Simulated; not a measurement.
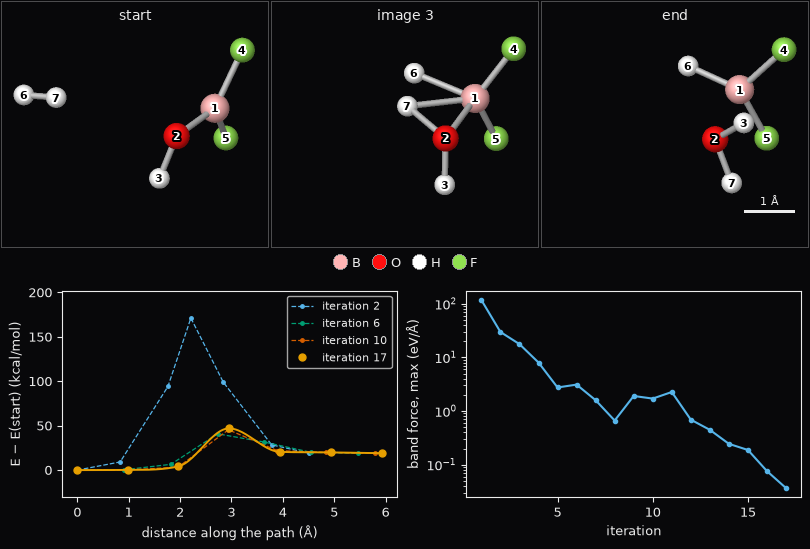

A nudged-elastic-band calculation for BH3OF2, made up at the start of BHOF2 and H2. Images are numbered from 0 (start) to 6 (end). The plot follows the band through its iterations. Style: ball-and-stick. Shown at a tilt.

Computed with an electronic-structure code, RKS PBE0-D4/6-31G*.

The input:
```yaml
crystal:
  periodic: [false, false, false]
  atoms:
    - { symbol: B, position_ang: [-0.036261, -0.684107, 0.007673] }
    - { symbol: O, position_ang: [0.045268, -0.402149, 1.326077] }
    - { symbol: H, position_ang: [-0.821407, -0.212909, 1.705274] }
    - { symbol: F, position_ang: [1.062074, -0.965901, -0.665909] }
    - { symbol: F, position_ang: [-1.198387, -0.685913, -0.637721] }
    - { symbol: H, position_ang: [-0.01179, 2.975944, 1.276381] }
    - { symbol: H, position_ang: [0.172202, 2.255834, 1.313827] }
basis:
  gaussian: { orbitals: "6-31G*" }
hamiltonian:
  xc: pbe0
  dispersion: d4
neb:
  order_check: false
  images: 5
  f_tol: 0.05
  max_iterations: 60
  initial_path: linear
  final_atoms:
    - { symbol: B, position_ang: [0.12992849, 0.50170237, -0.08728609] }
    - { symbol: O, position_ang: [-0.26256914, 0.48404782, 1.67939481] }
    - { symbol: H, position_ang: [0.13456161, -0.35060851, 1.97877976] }
    - { symbol: F, position_ang: [0.87681075, -0.63196978, -0.13957757] }
    - { symbol: F, position_ang: [-1.13142418, 0.38108934, -0.57741074] }
    - { symbol: H, position_ang: [0.68819974, 1.55370354, -0.21473642] }
    - { symbol: H, position_ang: [-1.22380826, 0.34283422, 1.68643824] }
```

Run as
```bash
dft run input.yaml --threads 1 --pin off --max-ram 2048MiB --backend cpu --events-out ev --progress --plain --runs-dir out
```

Judge this run.

The run is converged, with reservations. The band converged in 17 iterations. The largest component of the band force went from 120 to 0.037 eV/Å. The climbing image converged on the top of the path. Its curvatures weren't checked. The straight starting path can push atoms close together and costs iterations. The first iteration put the highest image at 530.2 kcal/mol. The energy climbs by 46.9 kcal/mol to image 3 and then falls by 27.9 kcal/mol, so the end point sits at +19.0 kcal/mol.

Limits of the set-up: the start holds two separate molecules, 2.7 Å apart at their closest, whose relative position is a soft coordinate.

The PBE0-D4/6-31G* path search behind this (7 atoms in its input) took 2.2 min (wall time) on one thread of Arm Neoverse V2, with a peak memory of 0.11 GiB. The host was shared, and the program was a development build.
